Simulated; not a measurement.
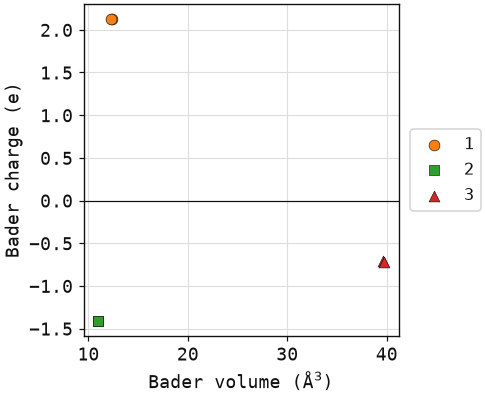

Bader charges of the atoms (positive: electrons lost), against the volumes of their basins.

Calculation on LuIO, space group P1 (No. 1), 6 atoms in the cell, a distorted cell.

Method: DFT with a composed functional (r2SCAN exchange, PBEsol correlation), PAW plane waves, no spin polarisation, 5×5×2 k mesh, 500 eV cutoff, Fermi-Dirac smearing of 0.1 eV.

> Which number is which element?

1 is Lu; 2 is O; 3 is I. The Bader charges are Lu +2.12 e, I −0.71 e and O −1.41 e.

The atoms aren't at rest in this cell (largest force 3.0 eV/Å), so the relaxed material can differ. The cell is at 11 GPa in this functional. Spin-orbit coupling is left out, which matters for Lu.

The run behind this (6 atoms in its input) needed 2.7 min of wall time on one thread (processor not recorded). The program was a development build.
